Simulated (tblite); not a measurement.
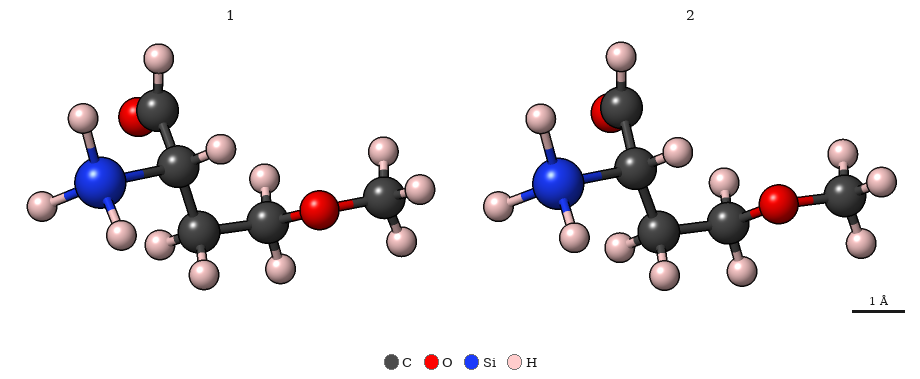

Two geometries of C5H12O2Si, drawn at one scale. One is the start of a relaxation, the other its converged end. Style: ball-and-stick. Shown at a tilt.

The calculation used GFN2-xTB geometry optimisation, gas phase in tblite 0.8.0. 

### Which of the two is the end point?

Structure 1 is the relaxed one. After 88 geometry steps the energy has fallen by 3.25 kcal/mol. The atom that moves furthest after the best rigid fit is an O atom (0.25 Å). Largest moves by element: O 0.25 Å, H 0.18 Å, C 0.10 Å, Si 0.05 Å. Among the contacts that change: C–C 1.528 → 1.478 Å, C–Si 1.882 → 1.925 Å, C–O 1.432 → 1.402 Å, H–Si 1.486 → 1.464 Å. Among the angles between lasting bonds that change: C–C–C 114.2° → 110.9°, Si–C–C 109.4° → 106.2°, C–C–H 106.1° → 109.3°.

Timing: the GFN2-xTB geometry optimisation behind this (20 atoms in its input) took 0.61 s on one thread of Arm Neoverse V1, with a peak memory of 0.18 GiB. The host was shared with other jobs, which can slow a run.
